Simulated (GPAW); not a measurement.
# CN in line between two Si chains: one junction, four ways to compute it

The conductance of CN in line between two Si chains at zero bias, for electrons of each energy, on one geometry (GPAW), by PBE and DZP basis; PBE and SZP basis; PBE and SZ basis; RPBE and DZP basis. SZ, SZP and DZP are atomic-orbital bases of growing size. The atoms stand where they were built, without relaxation. Both spins are treated alike.

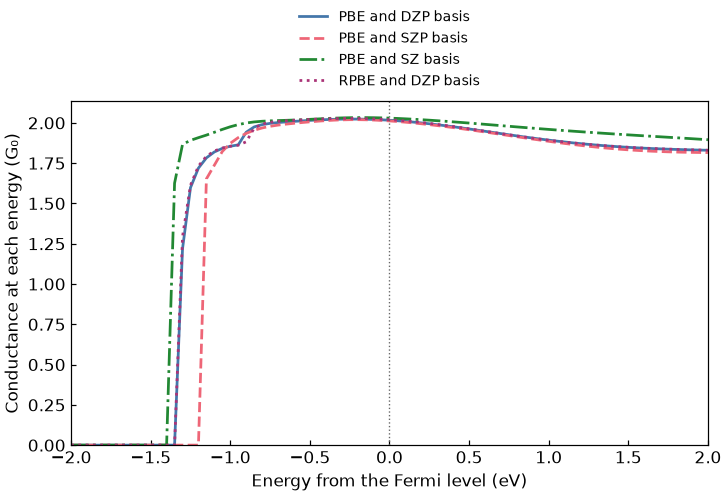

| run | conductance at the Fermi level (G₀ = 2e²/h) |
| --- | --- |
| PBE and DZP basis | 2.02 |
| PBE and SZP basis | 2.01 |
| PBE and SZ basis | 2.03 |
| RPBE and DZP basis | 2.02 |

At the Fermi level the conductances lie within 1 % of each other. The largest difference from the first one anywhere in the window is 1.7 G₀.

Wall times in the study that this comes from, which may hold more runs than are used here (GPAW, transmission, Si10CN, 12 atoms, k-mesh 1×1×3, transverse mesh 1×1), all on 2 threads of AMD EPYC 9R45 (Zen 5), shared host:

| level | basis | wall time |
| --- | --- | --- |
| PBE, LCAO | dzp | 42 s |
| PBE, LCAO | szp(dzp) | 36 s |
| PBE, LCAO | sz(dzp) | 23 s |
| RPBE, LCAO | dzp | 42 s |
